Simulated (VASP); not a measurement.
## Ge: geometry relaxation (part 1 of 3)

Ge (Fd-3m, 8 atoms in the cell), computed with Kohn-Sham DFT of a periodic cell, LDA, VASP PAW LDA potentials, recommended, no spin polarisation (VASP 6.6.1).

The structure was built on a prototype by a generator; it need not be a known phase.

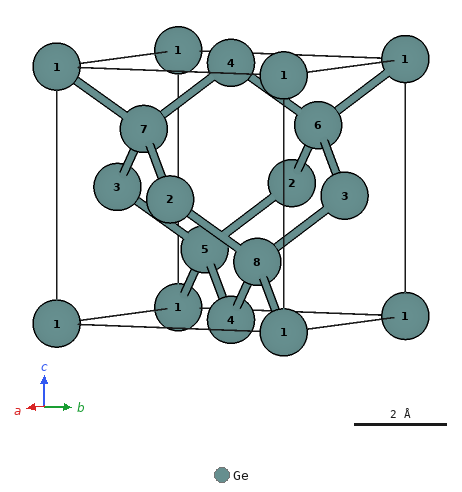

Figure 1. The input geometry (ball-and-stick view of the cell of the calculation, seen at an oblique angle; atoms are numbered from 1 in the order of the input). Near neighbours in the crystal (not all of them lie inside the picture): Ge has 4 Ge at 2.44 Å.

INCAR
```
SYSTEM = Ge
ALGO     = Normal         ! electronic algorithm
EDIFF    = 1E-6           ! SCF threshold, eV
EDIFFG   = -0.02          ! ionic threshold
ENCUT    = 600            ! plane-wave cutoff, eV
GGA      = CA             ! functional
IBRION   = 2              ! ionic algorithm
ISIF     = 3              ! what is computed and relaxed
ISMEAR   = 0              ! smearing method
LASPH    = .True.         ! aspherical terms in the spheres
LCHARG   = .False.        ! write CHGCAR
LREAL    = .False.        ! projectors in reciprocal space
LWAVE    = .False.        ! write WAVECAR
NELM     = 100            ! most SCF steps
NSW      = 60             ! ionic steps
PREC     = Accurate       ! precision mode
SIGMA    = 0.05           ! smearing width, eV
```

KPOINTS
```
k-points
0
Gamma
  7 7 7
  0 0 0
```

POSCAR
```
Ge
1.0
    5.6460000000      0.0000000000      0.0000000000
    0.0000000000      5.6460000000      0.0000000000
    0.0000000000      0.0000000000      5.6460000000
Ge
8
Direct
    0.0000000000      0.0000000000      0.0000000000
    0.0000000000      0.5000000000      0.5000000000
    0.5000000000      0.0000000000      0.5000000000
    0.5000000000      0.5000000000      0.0000000000
    0.2500000000      0.2500000000      0.2500000000
    0.2500000000      0.7500000000      0.7500000000
    0.7500000000      0.2500000000      0.7500000000
    0.7500000000      0.7500000000      0.2500000000
```

Command:
```bash
cat potpaw_LDA.64/Ge_d/POTCAR > POTCAR
mpirun -np 1 vasp_std > vasp.out
```

OSZICAR
```
N       E                     dE             d eps       ncg     rms          rms(c)
DAV:   1     0.148121446389E+04    0.14812E+04   -0.55052E+04  3113   0.497E+03
DAV:   2     0.261380235587E+03   -0.12198E+04   -0.11831E+04  2680   0.119E+03
DAV:   3    -0.119991500803E+02   -0.27338E+03   -0.26057E+03  2760   0.285E+02
DAV:   4    -0.410420360082E+02   -0.29043E+02   -0.28142E+02  3090   0.970E+01
DAV:   5    -0.422371290731E+02   -0.11951E+01   -0.11831E+01  2947   0.210E+01    0.676E+00
DAV:   6    -0.417946732663E+02    0.44246E+00   -0.50162E-01  3031   0.351E+00    0.376E+00
DAV:   7    -0.415597662335E+02    0.23491E+00   -0.32066E-01  2935   0.228E+00    0.282E-01
DAV:   8    -0.415629300042E+02   -0.31638E-02   -0.27404E-02  3073   0.882E-01    0.180E-01
DAV:   9    -0.415633407381E+02   -0.41073E-03   -0.64142E-04  3653   0.118E-01    0.328E-02
DAV:  10    -0.415633329288E+02    0.78093E-05   -0.26424E-05  3116   0.373E-02    0.148E-02
DAV:  11    -0.415633329566E+02   -0.27710E-07   -0.41636E-06  2132   0.154E-02
   1 F= -.41563333E+02 E0= -.41563217E+02  d E =-.415633E+02
       N       E                     dE             d eps       ncg     rms          rms(c)
DAV:   1    -0.418286423923E+02   -0.26531E+00   -0.36016E+00  3407   0.212E+01    0.301E+00
DAV:   2    -0.416347386995E+02    0.19390E+00   -0.29539E-01  3320   0.614E+00    0.151E+00
DAV:   3    -0.415716564064E+02    0.63082E-01   -0.11115E-01  3327   0.335E+00    0.374E-01
DAV:   4    -0.415675184582E+02    0.41379E-02   -0.10173E-02  3225   0.109E+00    0.162E-01
DAV:   5    -0.415672746383E+02    0.24382E-03   -0.44141E-04  3203   0.133E-01    0.712E-02
DAV:   6    -0.415672661085E+02    0.85298E-05   -0.68591E-05  3123   0.103E-01    0.183E-03
DAV:   7    -0.415672663602E+02   -0.25173E-06   -0.21659E-06  2214   0.114E-02
   2 F= -.41567266E+02 E0= -.41567158E+02  d E =-.393340E-02
       N       E                     dE             d eps       ncg     rms          rms(c)
DAV:   1    -0.415808128591E+02   -0.13547E-01   -0.18370E-01  3415   0.492E+00    0.667E-01
DAV:   2    -0.415711688978E+02    0.96440E-02   -0.14276E-02  3326   0.134E+00    0.337E-01
DAV:   3    -0.415680036238E+02    0.31653E-02   -0.57864E-03  3324   0.765E-01    0.808E-02
DAV:   4    -0.415678008968E+02    0.20273E-03   -0.52916E-04  3218   0.249E-01    0.359E-02
DAV:   5    -0.415677875218E+02    0.13375E-04   -0.22976E-05  3182   0.312E-02    0.160E-02
DAV:   6    -0.415677868274E+02    0.69434E-06   -0.43407E-06  2516   0.266E-02
   3 F= -.41567787E+02 E0= -.41567658E+02  d E =-.445387E-02
```

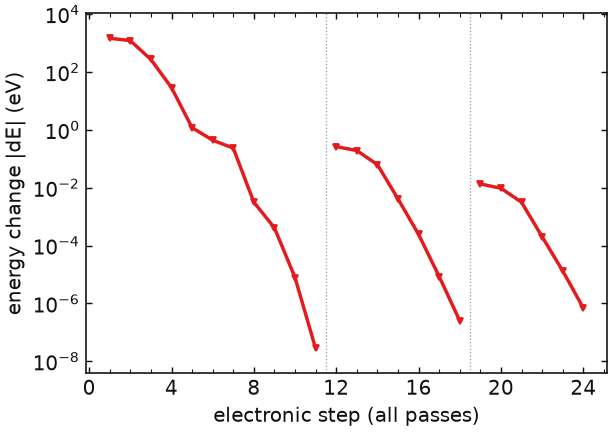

Figure 2. Convergence of the self-consistent field: energy change |dE| against the electronic step. Each stretch between dotted lines is the SCF of one geometry step of a relaxation. The 3 ionic steps take 6 to 11 electronic steps each.

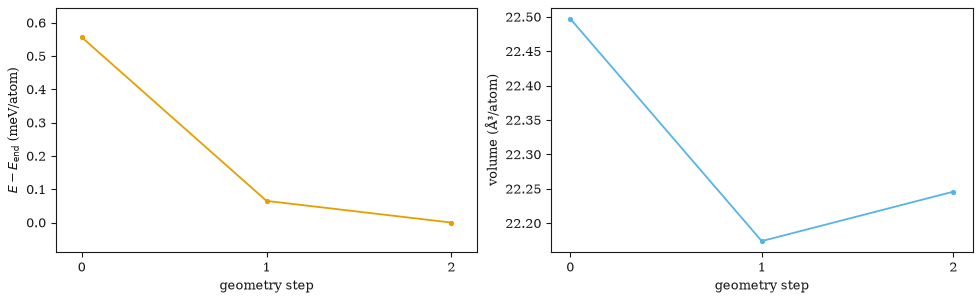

Figure 3. Progress of the relaxation, step by step (steps are counted from 0). Over 2 geometry steps the energy falls by 0.6 meV per atom. All forces vanish by symmetry, so only the cell relaxes. No atom moves by more than 0.005 Å relative to the cell. Cell: a = b = c 5.646 → 5.625 Å (−0.4 %). Volume −1.1 %. Among the contacts that change: Ge1–Ge5 2.445 → 2.436 Å. The space group stays Fd-3m (No. 227). (Atoms are counted from 1 in the order of the input.)

Parts of OUTCAR
```
SYSTEM = Ge
   EDIFF = 1E-6
   EDIFFG = -0.02
   ENCUT = 600
   GGA = CA
   IBRION = 2
   ISIF = 3
   ISMEAR = 0
   LASPH = .True.
   LREAL = .False.
   NELM = 100
   NSW = 60
   PREC = Accurate

 ion  position               nearest neighbor table
   1  0.000  0.000  0.000-   5 2.44   6 2.44   7 2.44   8 2.44
   2  0.000  0.500  0.500-   5 2.44   6 2.44   7 2.44   8 2.44
   3  0.500  0.000  0.500-   5 2.44   6 2.44   7 2.44   8 2.44
   4  0.500  0.500  0.000-   5 2.44   6 2.44   7 2.44   8 2.44
   5  0.250  0.250  0.250-   1 2.44   2 2.44   3 2.44   4 2.44
   6  0.250  0.750  0.750-   1 2.44   2 2.44   3 2.44   4 2.44
   7  0.750  0.250  0.750-   1 2.44   2 2.44   3 2.44   4 2.44
   8  0.750  0.750  0.250-   1 2.44   2 2.44   3 2.44   4 2.44

  LATTYP: Found a simple cubic cell.
 ALAT       =     5.6460000000

  Lattice vectors:

 A1 = (   5.6460000000,   0.0000000000,   0.0000000000)
 A2 = (   0.0000000000,   5.6460000000,   0.0000000000)
 A3 = (   0.0000000000,   0.0000000000,   5.6460000000)

Analysis of symmetry for initial positions (statically):
=====================================================================
 Subroutine PRICEL returns following result:

  LATTYP: Found a face centered cubic cell.
 ALAT       =     5.6460000000

  Lattice vectors:

 A1 = (   2.8230000000,  -2.8230000000,   0.0000000000)
 A2 = (   2.8230000000,   0.0000000000,   2.8230000000)
 A3 = (   0.0000000000,  -2.8230000000,   2.8230000000)

   4 primitive cells build up your supercell.

 Routine SETGRP: Setting up the symmetry group for a
 simple cubic supercell.

 Subroutine GETGRP returns: Found 48 space group operations
 (whereof 24 operations were pure point group operations)
 out of a pool of 48 trial point group operations.

The static configuration has the point symmetry T_d .
 The point group associated with its full space group is O_h .

Analysis of symmetry for dynamics (positions and initial velocities):
=====================================================================
 Subroutine PRICEL returns following result:

  LATTYP: Found a face centered cubic cell.
 ALAT       =     5.6460000000

  Lattice vectors:

 A1 = (   2.8230000000,  -2.8230000000,   0.0000000000)
 A2 = (   2.8230000000,   0.0000000000,   2.8230000000)
 A3 = (   0.0000000000,  -2.8230000000,   2.8230000000)

   4 primitive cells build up your supercell.

 Routine SETGRP: Setting up the symmetry group for a
 simple cubic supercell.

 Subroutine GETGRP returns: Found 48 space group operations
 (whereof 24 operations were pure point group operations)
 out of a pool of 48 trial point group operations.

The dynamic configuration has the point symmetry T_d .
 The point group associated with its full space group is O_h .

 Subroutine INISYM returns: Found 48 space group operations
 (whereof 24 operations are pure point group operations),
 and found     4 'primitive' translations

----------------------------------------------------------------------------------------

                                     Primitive cell

  volume of cell :      44.9948

  direct lattice vectors                    reciprocal lattice vectors
     2.823000000 -2.823000000  0.000000000     0.177116543 -0.177116543 -0.177116543
     2.823000000  0.000000000  2.823000000     0.177116543  0.177116543  0.177116543
     0.000000000 -2.823000000  2.823000000    -0.177116543 -0.177116543  0.177116543

  length of vectors
     3.992324887  3.992324887  3.992324887     0.306774851  0.306774851  0.306774851

  position of ions in fractional coordinates (direct lattice)
     0.000000000  0.000000000  0.000000000
     0.750000000  0.750000000  0.750000000

  ion indices of the primitive-cell ions
   primitive index   ion index
                 1           1
                 2           5

----------------------------------------------------------------------------------------

 KPOINTS: k-points

Automatic generation of k-mesh.
 Grid dimensions read from file:
 generate k-points for:    7    7    7

 Generating k-lattice:

  Cartesian coordinates                     Fractional coordinates (reciprocal lattice)
     0.025302363  0.000000000  0.000000000     0.142857143  0.000000000  0.000000000
     0.000000000  0.025302363  0.000000000     0.000000000  0.142857143  0.000000000
     0.000000000  0.000000000  0.025302363     0.000000000  0.000000000  0.142857143

  Length of vectors
     0.025302363  0.025302363  0.025302363

  Shift w.r.t. Gamma in fractional coordinates (k-lattice)
     0.000000000  0.000000000  0.000000000

 Subroutine IBZKPT returns following result:
 ===========================================

 Found     20 irreducible k-points:

 Following reciprocal coordinates:
            Coordinates               Weight
  0.000000  0.000000  0.000000      1.000000
  0.142857  0.000000  0.000000      6.000000
  0.285714  0.000000  0.000000      6.000000
  0.428571  0.000000  0.000000      6.000000
  0.142857  0.142857  0.000000     12.000000
  0.285714  0.142857  0.000000     24.000000
  0.428571  0.142857  0.000000     24.000000
  0.285714  0.285714  0.000000     12.000000
  0.428571  0.285714  0.000000     24.000000
  0.428571  0.428571  0.000000     12.000000
  0.142857  0.142857  0.142857      8.000000
  0.285714  0.142857  0.142857     24.000000
  0.428571  0.142857  0.142857     24.000000
  0.285714  0.285714  0.142857     24.000000
  0.428571  0.285714  0.142857     48.000000
  0.428571  0.428571  0.142857     24.000000
  0.285714  0.285714  0.285714      8.000000
  0.428571  0.285714  0.285714     24.000000
  0.428571  0.428571  0.285714     24.000000
  0.428571  0.428571  0.428571      8.000000
   k-points           NKPTS =     20   k-points in BZ     NKDIM =     20   number of bands    NBANDS=     67
   number of dos      NEDOS =    301   number of ions     NIONS =      8
   total plane-waves  NPLWV = 110592
   dimension x,y,z NGX =    48 NGY =   48 NGZ =   48
   dimension x,y,z NGXF=    96 NGYF=   96 NGZF=   96
   ions per type =               8
   NGX,Y,Z   is equivalent  to a cutoff of  14.13, 14.13, 14.13 a.u.
   NGXF,Y,Z  is equivalent  to a cutoff of  28.27, 28.27, 28.27 a.u.
 SYSTEM =  Ge
   PREC   = accura    normal or accurate (medium, high low for compatibility)
   ISTART =      0    job   : 0-new  1-cont  2-samecut
   ICHARG =      2    charge: 1-file 2-atom 10-const
   ISPIN  =      1    spin polarized calculation?
   LNONCOLLINEAR =      F non collinear calculations
   LSORBIT =      F    spin-orbit coupling
   LASPH  =      T    aspherical Exc in radial PAW
   ENCUT  =  600.0 eV  44.10 Ry    6.64 a.u.  11.28 11.28 11.28*2*pi/ulx,y,z
   NELM   =    100;   NELMIN=  2; NELMDL= -5     # of ELM steps
   EDIFF  = 0.1E-05   stopping-criterion for ELM
   LREAL  =      F    real-space projection
   EDIFFG = -.2E-01   stopping-criterion for IOM
   NSW    =     60    number of steps for IOM
   IBRION =      2    ionic relax: 0-MD 1-quasi-New 2-CG
   NFREE  =      1    steps in history (QN), initial steepest desc. (CG)
   ISIF   =      3    stress and relaxation
   ISYM   =      2    0-nonsym 1-usesym 2-fastsym
   POTIM  = 0.5000    time-step for ionic-motion
   TEBEG  =    0.0;   TEEND  =   0.0 temperature during run
   PSTRESS=    0.0 pullay stress
   NELECT =     112.0000    total number of electrons
   NUPDOWN=      -1.0000    fix difference up-down
   EMIN   =  10.00;   EMAX   =-10.00  energy-range for DOS
   EFERMI =   0.00;   METHOD = LEGACY
   ISMEAR =     0;   SIGMA  =   0.05  broadening in eV -4-tet -1-fermi 0-gaus
   EFERMI_NEDOS =   21; number of points for ismear=-14 and -15
   IALGO  =     38    algorithm
   IMIX   =      4    mixing-type and parameters
     AMIX     =   0.40;   BMIX     =  1.00
     AMIX_MAG =   1.60;   BMIX_MAG =  1.00
  volume/ion in A,a.u.               =      22.50       151.82
  Fermi-wavevector in a.u.,A,eV,Ry     =   1.397676  2.641225 26.578972  1.953499
  Thomas-Fermi vector in A             =   2.520909
   LORBIT       =      0    0 simple, 1 ext, 2 COOP (PROOUT), +10 PAW based schemes
   GGA     = CA    functional components
   LHFCALC =     F    Hartree Fock is set to
   AEXX    =    0.0000 exact exchange contribution
   IVDW    =     0    specifies the selected vdW correction
   LEPSILON=     F    determine dielectric tensor
   LRPA    =     F    only Hartree local field effects (RPA)
 conjugate gradient relaxation of ions
 non-spin polarized calculation
 Gauss-broadening in eV      SIGMA  =   0.05
  energy-cutoff  :      600.00
  volume of cell :      179.98
 maximum number of plane-waves:      6031
 NGX is ok and might be reduce to    48
   NGX = 23   NGY = 23   NGZ = 23

--------------------------------------- Ionic step        1  -------------------------------------------

 number of electron     111.9999875 magnetization

 Free energy of the ion-electron system (eV)
  ---------------------------------------------------
  ext. energy  EPLUGINS =         0.00000000
  ---------------------------------------------------
  free energy    TOTEN  =       -41.56333296 eV

  energy without entropy =      -41.56310179  energy(sigma->0) =      -41.56321737

------------------------ aborting loop because EDIFF is reached ----------------------------------------

  FORCE on cell =-STRESS in cart. coord.  units (eV):
  Direction    XX          YY          ZZ          XY          YZ          ZX
  --------------------------------------------------------------------------------------
  -------------------------------------------------------------------------------------
  Total       -0.7986495     -0.7986495     -0.7986495     -0.0000000      0.0000000      0.0000000
  in kB       -7.1095835     -7.1095835     -7.1095835     -0.0000000      0.0000000      0.0000000
  external PRESSURE =      -7.1095835 kB  Pullay stress =       0.0000000 kB

 VOLUME and BASIS-vectors are now :
 -----------------------------------------------------------------------------
  energy-cutoff  :      600.00
  volume of cell :      179.98
      direct lattice vectors                 reciprocal lattice vectors
     5.646000000  0.000000000  0.000000000     0.177116543  0.000000000  0.000000000
     0.000000000  5.646000000  0.000000000     0.000000000  0.177116543  0.000000000
     0.000000000  0.000000000  5.646000000     0.000000000  0.000000000  0.177116543

 POSITION                                       TOTAL-FORCE (eV/Angst)
 -----------------------------------------------------------------------------------
      0.00000      0.00000      0.00000        -0.000000     -0.000000      0.000000
      0.00000      2.82300      2.82300        -0.000000      0.000000      0.000000
      2.82300      0.00000      2.82300        -0.000000     -0.000000      0.000000
      2.82300      2.82300      0.00000        -0.000000     -0.000000     -0.000000
      1.41150      1.41150      1.41150         0.000000      0.000000     -0.000000
      1.41150      4.23450      4.23450         0.000000      0.000000      0.000000
      4.23450      1.41150      4.23450         0.000000      0.000000     -0.000000
      4.23450      4.23450      1.41150        -0.000000     -0.000000     -0.000000
 -----------------------------------------------------------------------------------
    total drift:                                0.000000      0.000000      0.000000

  FREE ENERGIE OF THE ION-ELECTRON SYSTEM (eV)
  ---------------------------------------------------
  free  energy   TOTEN  =       -41.5633329566 eV

  energy  without entropy=      -41.5631017933  energy(sigma->0) =      -41.56321737

--------------------------------------- Ionic step        2  -------------------------------------------

 number of electron     111.9999942 magnetization

------------------------ aborting loop because EDIFF is reached ----------------------------------------

  FORCE on cell =-STRESS in cart. coord.  units (eV):
  Direction    XX          YY          ZZ          XY          YZ          ZX
  --------------------------------------------------------------------------------------
  -------------------------------------------------------------------------------------
  Total        0.1791394      0.1791394      0.1791394      0.0000000      0.0000000     -0.0000000
  in kB        1.6179652      1.6179652      1.6179652      0.0000000      0.0000000     -0.0000000
  external PRESSURE =       1.6179652 kB  Pullay stress =       0.0000000 kB

 VOLUME and BASIS-vectors are now :
 -----------------------------------------------------------------------------
  energy-cutoff  :      600.00
  volume of cell :      177.39
      direct lattice vectors                 reciprocal lattice vectors
     5.618808180  0.000000000  0.000000000     0.177973686  0.000000000  0.000000000
    -0.000000000  5.618808180 -0.000000000     0.000000000  0.177973686  0.000000000
    -0.000000000  0.000000000  5.618808180    -0.000000000  0.000000000  0.177973686

 POSITION                                       TOTAL-FORCE (eV/Angst)
```

Time and hardware: the LDA cell relaxation behind this (8 atoms in its input) needed 7 min of wall time on one MPI rank of Intel Xeon Platinum 8259CL (Skylake/Cascade Lake). The host was shared with other jobs, which can slow a run.
